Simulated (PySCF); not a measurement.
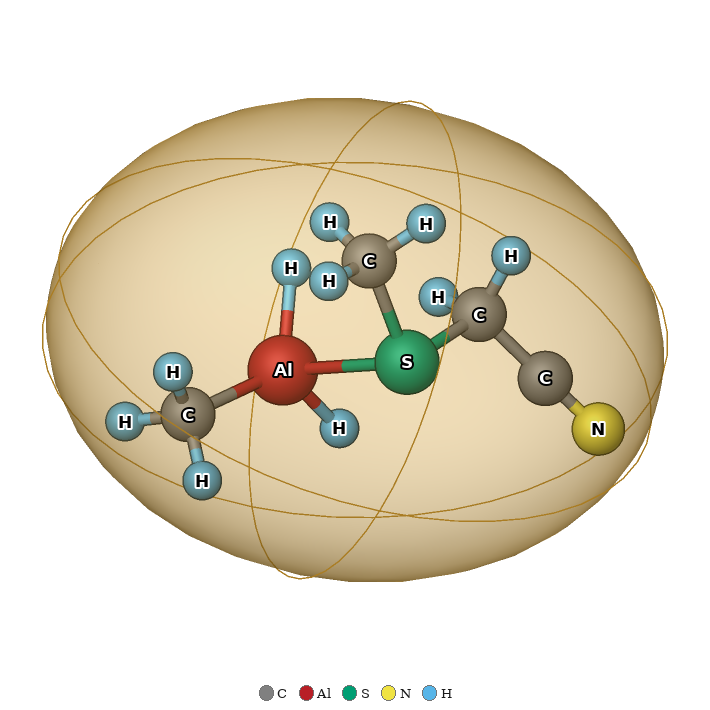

The ellipsoid shows the static dipole polarisability: its half-axes are proportional to the principal values. Computed geometry: GFN2-xTB optimisation. No frequency run is at hand to confirm it as a minimum. Computed with PBE0/def2-SVPD (PySCF 2.14.0).

Question: Give the principal values, the mean and the anisotropy.

Answer: Principal values 88.0, 100.1, 124.2 bohr³; mean 104.1 bohr³ (15.43 Å³); anisotropy 31.9 bohr³, so the longest axis is 1.41 times the shortest.

The geometry is semi-empirical. Around Al such bond lengths and angles can be off by a tenth of an ångström or more and by several degrees, and values that hang on the shape move with them.

The TDDFT PBE0/def2-SVPD run behind this (17 atoms in its input) took 81 s (wall time) on one thread of Arm Neoverse N1, with a peak memory of 0.95 GiB. The host was shared with other jobs, which can slow a run.
